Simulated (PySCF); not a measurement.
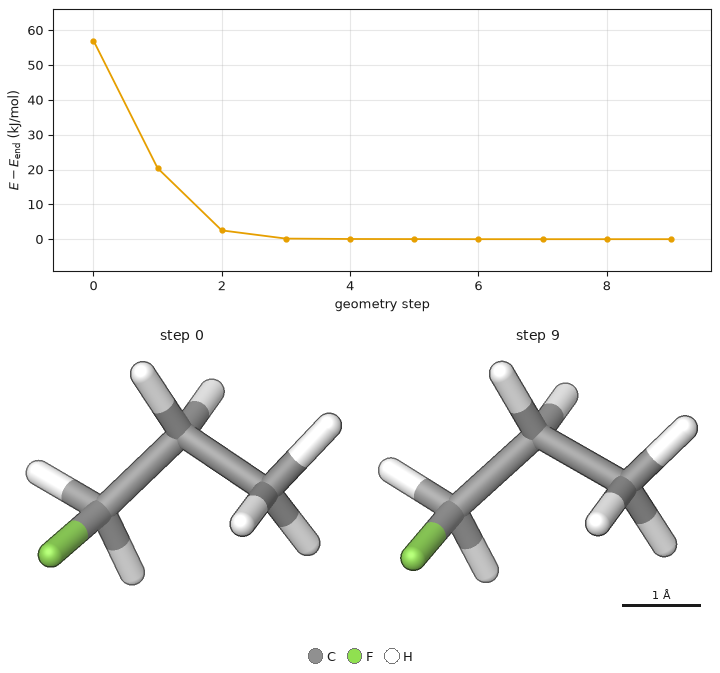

First and last geometry of a relaxation of C3H7F, with the history of the run. A stick model, seen at a tilt.

The start comes from MMFF94s. Its atoms were then displaced at random by about 0.03 Å.

Computed with PBE0-D3(BJ)/def2-SVP geometry optimisation, gas phase in PySCF 2.14.0, density-fitted response routines. 

Read the history and describe the run.

Answer. It converged. The largest move after the best rigid fit is that of a C atom, 0.097 Å. By element the largest moves are C 0.097 Å, F 0.096 Å, H 0.063 Å. Near-neighbour distances that change, for instance: C–H 1.207 → 1.100 Å, C–H 1.033 → 1.102 Å, C–H 1.165 → 1.104 Å, C–C 1.478 → 1.511 Å. Among the angles between lasting bonds that change: C–C–H 105.1° → 111.5°, C–C–C 107.3° → 113.1°, C–C–F 115.8° → 110.4°. The energy falls by 57.0 kJ/mol in 9 geometry steps.

| step | E − E(0), kJ/mol |
| --- | --- |
| 0 | 0.00 |
| 1 | -36.65 |
| 2 | -54.52 |
| 3 | -56.87 |
| 4 | -56.99 |
| 5 | -57.02 |
| 6 | -57.04 |
| 7 | -57.05 |
| 8 | -57.04 |
| 9 | -57.04 |

The PBE0-D3(BJ)/def2-SVP geometry optimisation behind this (11 atoms in its input) took 13 s on one thread of AMD EPYC 9R45, with a peak memory of 0.38 GiB. The host was shared with other jobs.
